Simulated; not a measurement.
# Where the states of amorphous Bi₅.₀O₆₅.₈Te₂₉.₂ lie

Amorphous Bi₅.₀O₆₅.₈Te₂₉.₂. The cell has 120 atoms. It was melted and quenched with a machine-learned potential, then relaxed with the functional used here. Calculated with the PBE functional (a plane-wave cutoff of 420 eV and the Γ point alone). The curves show what each element contributes.

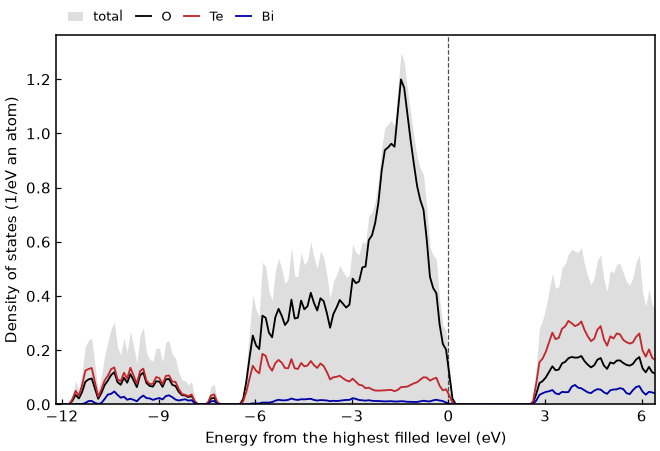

Filled and empty levels are 2.8 eV apart. Only the Γ point was run; other k-points may narrow this a little. The uppermost 1.5 eV of filled states are mostly O p (about 90 %). In the first eV above the gap, Te p has the largest share (about 55 %). PBE as a rule gives too small a gap. Spin–orbit coupling is left out. Another cell of the same composition would give somewhat different levels, above all at the edges of the gap, where single levels can stand apart from the rest.

Measured cost: 48 s on 8 threads of Arm Neoverse V1, shared host (SCF and DOS, PBE, Bi6Te35O79, 120 atoms, k-mesh 1×1×1, cutoff 420 eV).
